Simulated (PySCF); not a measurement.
# NMR shielding calculation, with input and output: C5H6ClFO2

C5H6ClFO2, computed with common gauge origin PBE0/pcSseg-1 NMR shielding, non-relativistic, gas phase (PySCF 2.14.0).

Some settings of this run were made unusual or wrong on purpose. The geometry comes from this level: GFN2-xTB. Figures and captions count atoms from 1; the log counts them from 0 in places.

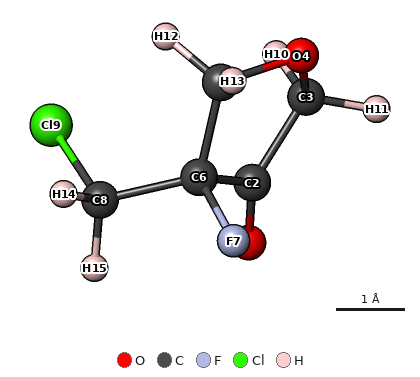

Fig. 1: The structure as given in the input (ball-and-stick view, seen at a tilt; atoms are numbered from 1 in the order of the input).

### Input
```
{"job": {"kind": "nmr", "xc": "PBE0", "basis": "pcSseg-1", "pop": true, "gauge": [2, 0, 0], "scf": {"max_cycle": 60}}, "charge": 0, "multiplicity": 1}
O     -0.791885     1.683172    -1.349119
C     -0.767061     0.769946    -0.581659
C     -1.801188    -0.305369    -0.361397
O     -1.437877    -1.005875     0.802185
C     -0.037558    -0.906798     0.977420
C      0.394000     0.437123     0.390024
F      0.430570     1.406377     1.382852
C      1.746890     0.474320    -0.309941
Cl     1.768443    -0.680299    -1.656516
H     -1.800577    -0.964088    -1.245228
H     -2.804631     0.105103    -0.232366
H      0.472812    -1.724334     0.451106
H      0.167792    -0.966765     2.046765
H      2.546706     0.212402     0.383331
H      1.909150     1.473074    -0.719371
```

The first line tells a small driver script what to run in PySCF; the rest is the geometry in Å.

Hardware: 1 CPU thread, shared host.

Launch command:
```bash
OMP_NUM_THREADS=1 python <driver script> task.json out
```

### What the program printed
```
final grid: 134040 points
cycle   1  E = -903.7138841192  dE =  1.524e+00  |g| = 1.031e+00  |ddm| = 3.565e+00
cycle   2  E = -903.1021691524  dE =  6.117e-01  |g| = 2.088e+00  |ddm| = 2.587e+00
cycle   3  E = -903.9014557979  dE = -7.993e-01  |g| = 2.078e-01  |ddm| = 1.941e+00
cycle   4  E = -903.9072338462  dE = -5.778e-03  |g| = 1.244e-01  |ddm| = 2.612e-01
cycle   5  E = -903.9097974568  dE = -2.564e-03  |g| = 1.830e-02  |ddm| = 9.860e-02
cycle   6  E = -903.9098673867  dE = -6.993e-05  |g| = 5.379e-03  |ddm| = 1.909e-02
cycle   7  E = -903.9098726473  dE = -5.261e-06  |g| = 1.261e-03  |ddm| = 4.945e-03
cycle   8  E = -903.9098729237  dE = -2.764e-07  |g| = 5.403e-04  |ddm| = 1.595e-03
cycle   9  E = -903.9098729741  dE = -5.043e-08  |g| = 1.361e-04  |ddm| = 5.507e-04
cycle  10  E = -903.9098729772  dE = -3.108e-09  |g| = 2.972e-05  |ddm| = 1.390e-04
cycle  11  E = -903.9098729774  dE = -1.899e-10  |g| = 9.460e-06  |ddm| = 4.314e-05
converged SCF energy = -903.9098729774

GIAO shielding tensors (ppm)
atom      isotropic    diamagn.    paramagn.     s11        s22        s33       span
  0 O     -335.397     399.513    -734.909   -923.778   -447.312    364.899   1288.677
  1 C       18.012     495.025    -477.013    -43.273    -17.206    114.514    157.787
  2 C      116.051     285.632    -169.581     89.208    104.594    154.350     65.142
  3 O      327.527     399.692     -72.165    175.117    378.418    429.046    253.929
  4 C      164.068     512.423    -348.355    131.213    158.695    202.296     71.084
  5 C      167.820     615.747    -447.927    138.891    172.906    191.663     52.772
  6 F      369.986     567.094    -197.109    332.906    380.300    396.751     63.845
  7 C      224.949     561.174    -336.225    210.736    220.440    243.671     32.935
  8 Cl     929.789    1251.984    -322.195    804.654    902.956   1081.757    277.103
  9 H       23.325      -1.569      24.894    -13.274      5.252     77.997     91.271
 10 H       -8.356    -210.245     201.889    -43.020    -35.279     53.231     96.251
 11 H       68.635     209.863    -141.228     40.941     62.272    102.692     61.751
 12 H       48.247      93.418     -45.171     25.879     41.218     77.643     51.763
 13 H       83.468     227.861    -144.393     68.266     81.614    100.525     32.259
 14 H       68.974     162.250     -93.275     46.746     57.804    102.373     55.627
```

### What the run reported

- outcome: converged
- total energy: −903.909873 hartree
- HOMO: −7.59 eV
- LUMO: −1.65 eV
- dipole moment: 1.71 D
- isotropic shielding, O: −335.4 to 327.5 ppm
- isotropic shielding, C: 18.0 to 224.9 ppm
- isotropic shielding, F: 370.0 ppm
- isotropic shielding, Cl: 929.8 ppm
- isotropic shielding, H: −8.4 to 83.5 ppm
- wall time: 16 s
- peak memory: 0.82 GiB

Some settings of this run were drawn to be unusual or wrong; see gauge = [2, 0, 0]. It converged; results that depend on the unusual settings are not reference values.

Hardware: one thread of Arm Neoverse V2. The machine was shared with other jobs.
